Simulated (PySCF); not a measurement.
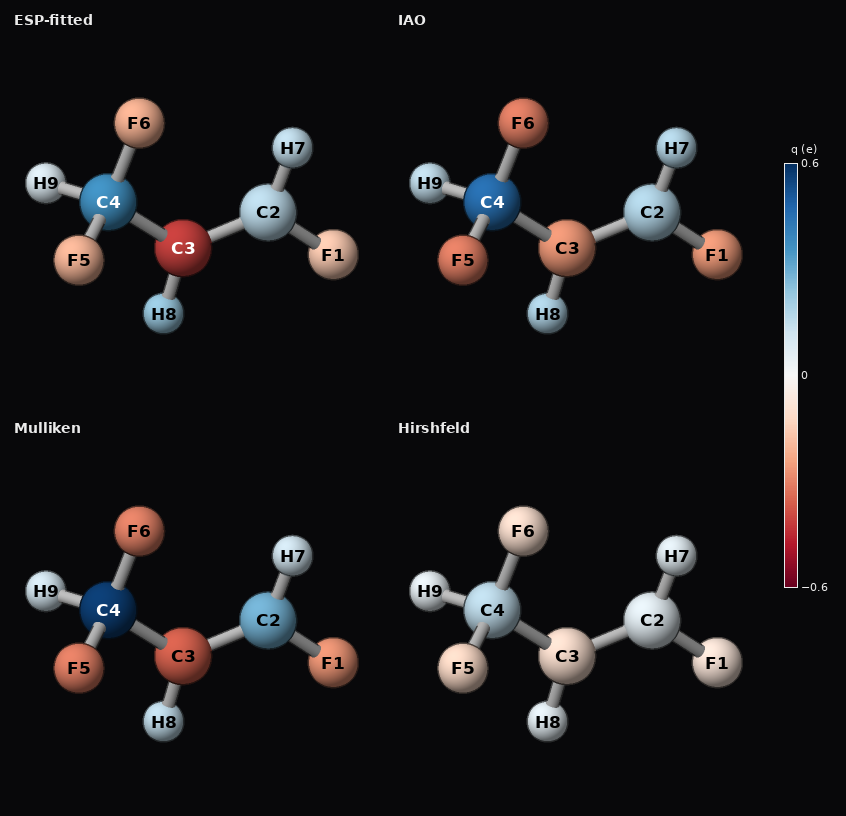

Atomic charges of one calculation by 4 schemes, on one colour scale. Computed geometry: GFN2-xTB optimisation. No frequency run is at hand to confirm it as a minimum. Computed with PBE0/pcSseg-1 (PySCF 2.14.0).

On which atom do the schemes disagree most?

On C4 (from 0.15 to 0.56 e).

List the charges (e), one line for each set of equivalent atoms.

| atom | ESP-fitted | IAO | Mulliken | Hirshfeld |
| --- | --- | --- | --- | --- |
| F1 | −0.16 | −0.25 | −0.26 | −0.07 |
| C2 | 0.16 | 0.18 | 0.28 | 0.06 |
| C3 | −0.41 | −0.26 | −0.35 | −0.10 |
| C4 | 0.37 | 0.45 | 0.56 | 0.15 |
| F5 | −0.20 | −0.30 | −0.30 | −0.11 |
| F6 | −0.21 | −0.30 | −0.30 | −0.10 |
| H7 | 0.15 | 0.17 | 0.12 | 0.06 |
| H8 | 0.22 | 0.18 | 0.15 | 0.06 |
| H9 | 0.08 | 0.15 | 0.10 | 0.05 |

Time and hardware: the PBE0/pcSseg-1 NMR shielding run behind this (9 atoms in its input) took 13 s on one thread (processor not recorded).
